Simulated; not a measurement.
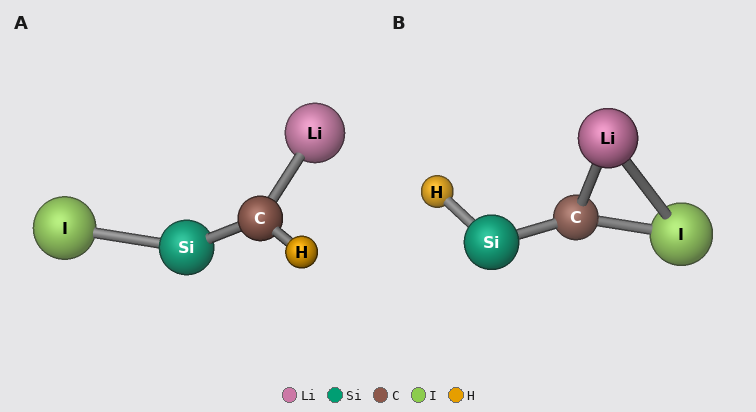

2 stationary structures of one formula. The species has charge +1 and is a spin singlet. Geometries: PBE0-D4/def2-TZVP. Electronic energies: PBE0-D4/def2-TZVPP, without zero-point energy. No frequency run is at hand to confirm each as a minimum.

Rank them by energy, lowest first.

A is lowest (C1); B lies 26.1 kcal/mol above it (C1).

Give E(B) − E(A) in kcal/mol at these levels too: PBE0-D4/def2-TZVP; ωB97M-V/def2-TZVPP; r2SCAN-D4/def2-TZVPP; B3LYP-D4/def2-TZVPP; PBE0-D4/def2-TZVPP; PBE-D4/def2-TZVPP; RHF-CCSD(T) (frozen core)/def2-TZVPP.

```
                               level  E(B) − E(A) (kcal/mol)
                   PBE0-D4/def2-TZVP                   +26.0
                  ωB97M-V/def2-TZVPP                   +26.9
                r2SCAN-D4/def2-TZVPP                   +25.4
                 B3LYP-D4/def2-TZVPP                   +24.6
                  PBE0-D4/def2-TZVPP                   +26.1
                   PBE-D4/def2-TZVPP                   +23.3
RHF-CCSD(T) (frozen core)/def2-TZVPP                   +25.6
```

Cost: 14 timed runs behind this (inputs of 5 atoms) needed 2.3 to 56 s of wall time each (median 5.5 s), on 2 threads of Arm Neoverse V1. The hosts were shared with other jobs. The program was a development build.
